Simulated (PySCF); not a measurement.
C$_{2}$H$_{22}$O$_{5}$Si$_{8}$

Input file:

```
{"job": {"xc": "wB97X-D", "basis": "6-31G*", "kind": "nmr", "pop": true}, "charge": 0, "multiplicity": 1}
C      4.287380     0.418569     1.050148
O      3.417987     1.351918     0.486842
Si     1.813355     1.235283     0.234607
Si     0.599611     0.880518     2.149157
O      1.538375     0.009772    -0.796847
Si     1.061589    -0.726205    -2.157605
Si    -0.180594     0.674237    -3.468034
O      0.185265    -2.027749    -1.723777
Si    -0.633641    -2.637733    -0.465378
Si     0.785665    -3.190597     1.241325
O     -1.667611    -1.525728     0.127873
Si    -2.505285    -0.169896    -0.117748
Si    -3.733689     0.155841     1.792579
O     -1.393870     1.013772    -0.329770
C     -1.731241     2.360916    -0.456510
H      5.300050     0.819593     0.986335
H      4.242124    -0.530726     0.509849
H      4.037262     0.239134     2.099723
H      1.696749     2.487696    -0.516021
H      1.468206     0.816323     3.345289
H     -0.207867    -0.343250     2.237659
H     -0.302125     2.012215     2.431972
H      2.287030    -1.349260    -2.671280
H     -1.637159     0.456200    -3.475321
H     -0.004157     2.102916    -3.155352
H      0.208194     0.555601    -4.884879
H     -1.493053    -3.611864    -1.141407
H      1.958475    -2.313204     1.409079
H      0.145376    -3.237100     2.565247
H      1.350092    -4.536520     1.036593
H     -3.241086    -0.308601    -1.387664
H     -4.779361     1.170854     1.567297
H     -4.454141    -1.033899     2.263327
H     -2.980718     0.655825     2.953795
H     -0.812573     2.945072    -0.477399
H     -2.288645     2.531652    -1.380432
H     -2.347882     2.684845     0.387147
```

Command:

```sh
OMP_NUM_THREADS=1 python ens_run.py task.json out
```

Geometry: GFN2-xTB.

All numbers below come from wB97X-D/6-31G*, SCF density, gas phase, non-relativistic in PySCF 2.14.0.

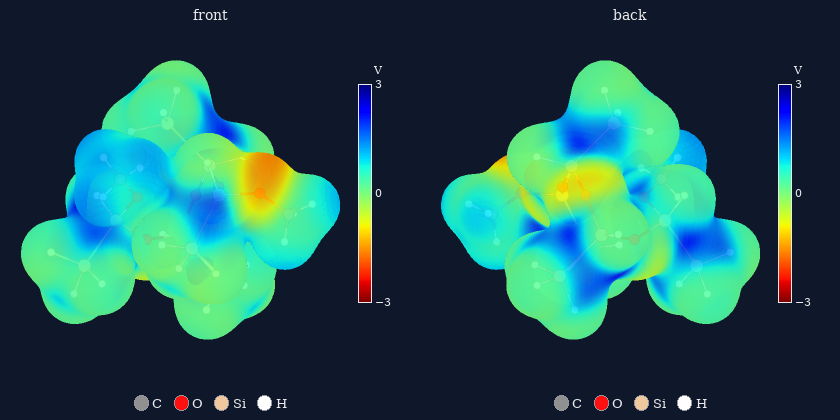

Figure 1. The electrostatic potential painted on the density surface at 0.004 e/bohr³, seen from the front and from behind; the colour scale runs from red (negative) to blue (positive).

> Which sites attract a positive test charge, and which a negative one?

A positive charge is drawn to the negative regions and a negative charge to the positive ones. The most negative region (about −1.5 V) lies over O2, the most positive (about +2.1 V) over Si6, Si9 and Si12. O2 is a likely acceptor of a hydrogen bond.

> What dipole moment does the calculation give?

Its dipole moment is 0.87 D.

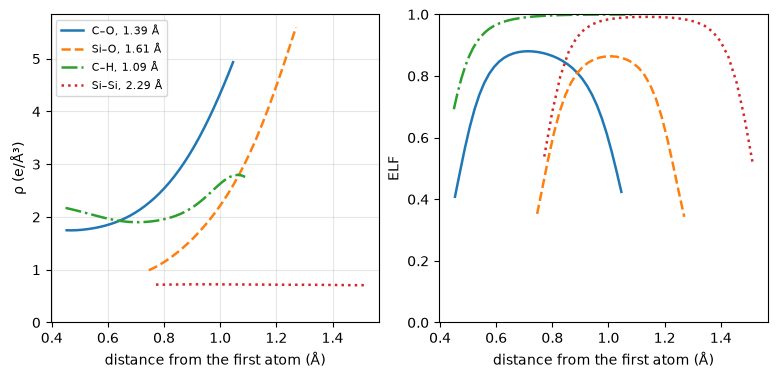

Figure 2. Electron density and electron localisation function along straight lines between neighbouring atoms. The curves leave out the atomic cores.

> Compare the contacts.

C–O (1.39 Å): ρ is about 2.1 e/Å³ halfway, with its minimum of 1.7 e/Å³ about 0.5 Å from C; the ELF peaks at about 0.90 between the atoms (a shared but strongly polarised pair).
Si–O (1.61 Å): ρ is about 1.2 e/Å³ halfway; the ELF peaks at about 0.85 between the atoms: a polar covalent bond.
C–H (1.09 Å): the density is about 2 e/Å³ at the midpoint; the ELF climbs to about 1 towards the hydrogen, as it does in any bond to H (an ordinary covalent bond to hydrogen).
Si–Si (2.29 Å): ρ at the midpoint is about 0.72 e/Å³; the ELF peaks at about 1 between the atoms (a covalent bond).

Timing: the wB97X-D/6-31G* NMR shielding run behind this (37 atoms in its input) took 3.5 min of wall time on one thread of Intel Xeon 6975P-C, with a peak memory of 2 GiB. The host was shared with other jobs, which can slow a run.
